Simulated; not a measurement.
```xyz
11

C    -1.3510    0.1333    1.2452
Al    0.1254   -0.6834    0.2437
Ca    1.9083   -2.3549   -0.8800
Ge    1.8486    0.1996   -1.5462
H    -0.9870    0.8932    1.9572
H    -2.0653    0.6383    0.5729
H    -1.9181   -0.6160    1.8234
H    -0.2496   -2.0616   -0.7228
H     1.2013   -1.7332    1.0825
H     2.1769    1.6913   -1.2599
H     3.0370   -0.4415   -0.5936
```

Geometry: r2SCAN-D4/def2-SVP.

Computed with isolated molecule in a Gaussian basis; Kohn-Sham density functional theory, functional PBE0.

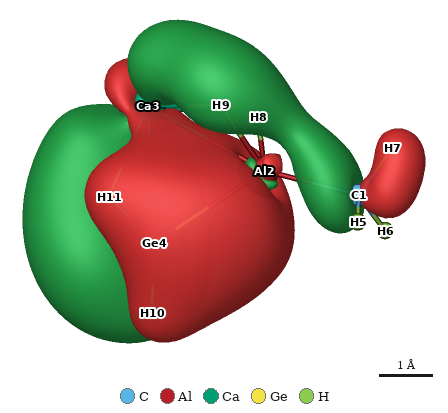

CH₇AlCaGe. One frontier orbital at ±0.05 Å⁻³ᐟ² (green and red are the two phases), seen at an oblique angle.

**Which orbital is it: HOMO or LUMO?**

The HOMO, at −4.88 eV. Its weight (Hirshfeld) is mainly on Ge4 (about 55 %), Ca3 (about 15 %) and Al2 (about 15 %).

The run behind this (11 atoms in its input) took 12 s on 2 threads of Arm Neoverse V2. The host was shared, and the program was a development build.
